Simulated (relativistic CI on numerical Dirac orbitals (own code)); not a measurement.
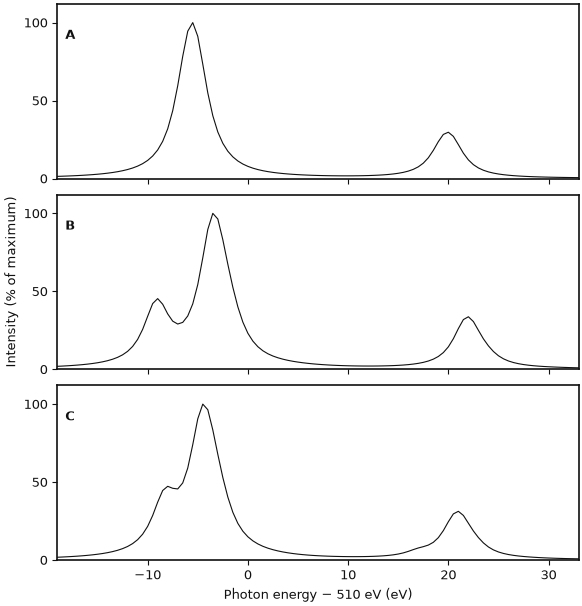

M₂,₃ X-ray absorption of Rh V (Rh⁴⁺), [Kr] 4d⁵, in 3 environments. Multiplet model: relativistic Dirac–Coulomb–Breit theory, one configuration a step, Slater integrals scaled by 0.7, 300 K, Voigt broadening (Lorentzian 3 eV, Gaussian 0.4 eV full widths), computed with a radial Dirac CI code.

(1) a field of Oh symmetry with 10Dq = 52,150 cm⁻¹
(2) a field of Td symmetry with 10Dq = −5,950 cm⁻¹
(3) a field of D4h symmetry with 10Dq = 43,450, Ds = −710, Dt = 800 cm⁻¹

> Match the spectra to the environments.

A is (2), ground-state S = 2.48, maxima at 504.4 eV (100) and 529.9 eV (30); B is (1), ground-state S = 0.51, maxima at 501.0 eV (45), 506.6 eV (100) and 531.9 eV (34); C is (3), ground-state S = 0.51, maxima at 502.1 eV (47), 505.6 eV (100) and 530.9 eV (31) (heights in % of each maximum).

Known limits: free-ion energies, so absolute edge positions are off by a few eV from solids.
